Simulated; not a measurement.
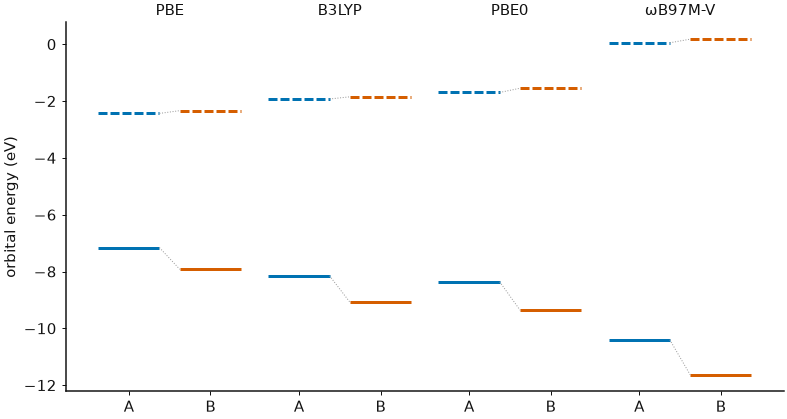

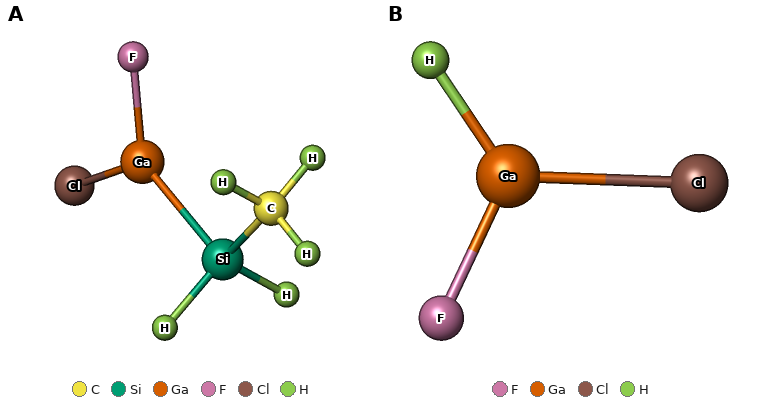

One change: A, CH₅ClFGaSi (SMILES C[SiH2][Ga]([F])[Cl]), becomes B, GaHClF (SMILES [F][GaH][Cl]). CH₅Si (bound through Si) on Ga is replaced by H. HOMO (solid) and LUMO (dashed) computed in def2-TZVPP at PBE0-D4/def2-TZVP geometries, both minima by their frequencies, gas phase. Empty levels above zero depend strongly on the basis.

**What does the change do to HOMO and LUMO?**

PBE: the HOMO falls by 0.77 eV, the LUMO rises by 0.10 eV, and the separation goes from 4.72 to 5.59 eV. B3LYP: the HOMO falls by 0.93 eV, the LUMO rises by 0.08 eV, and the separation goes from 6.22 to 7.23 eV. PBE0: the HOMO falls by 1.00 eV, the LUMO rises by 0.15 eV, and the separation goes from 6.66 to 7.81 eV. ωB97M-V: the HOMO falls by 1.23 eV, the LUMO rises by 0.13 eV, and the separation goes from 10.45 to 11.81 eV.

**Do the functionals agree on the effect?**

They agree on the direction for both levels; the HOMO shift lies between −1.23 and −0.77 eV and the LUMO shift between 0.08 and 0.15 eV, while the separations themselves differ by up to 6.2 eV between functionals.

Known limits of this run: one conformer of each flexible molecule.
